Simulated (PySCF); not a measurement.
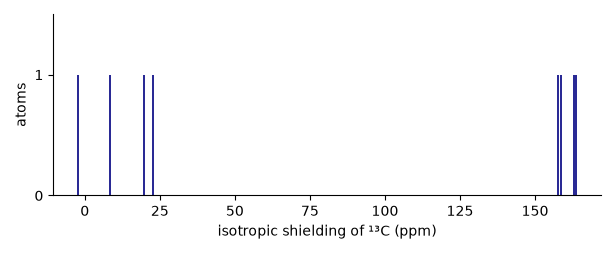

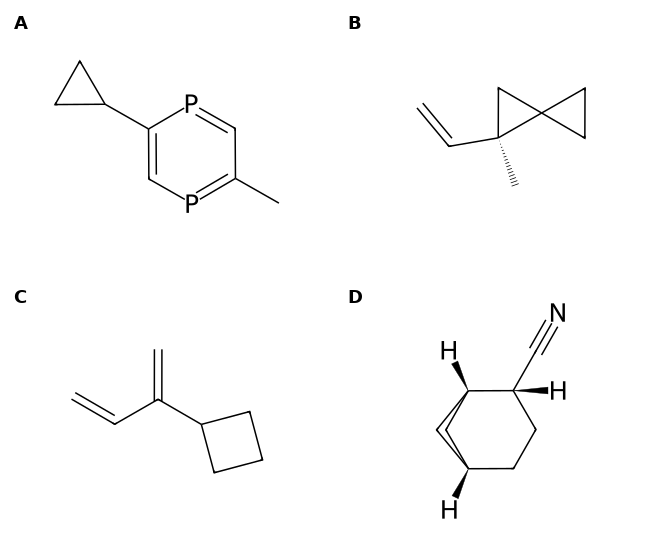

The sticks are computed shieldings of one of the molecules, for one fixed geometry (GFN2-xTB) with near-equal lines merged to their mean. Low shielding means a high chemical shift. Method: GIAO PBE0/pcSseg-1 NMR shielding, non-relativistic, gas phase (PySCF 2.14.0).

### Which molecule gives this pattern?

A, `Cc1cpc(C2CC2)cp1`. Its 8 C atoms give lines at −2.2, 8.6, 19.6, 22.8, 157.6, 158.5, 163.1, 163.6 ppm.

The geometry is semi-empirical. Around P such bond lengths and angles can be off by a tenth of an ångström or more and by several degrees, and values that hang on the shape move with them.

Timing: 4 timed runs behind this (PBE0/pcSseg-1 NMR shielding; inputs of 20 atoms) took 31 s to 1.7 min of wall time each, on one thread (processor not recorded).
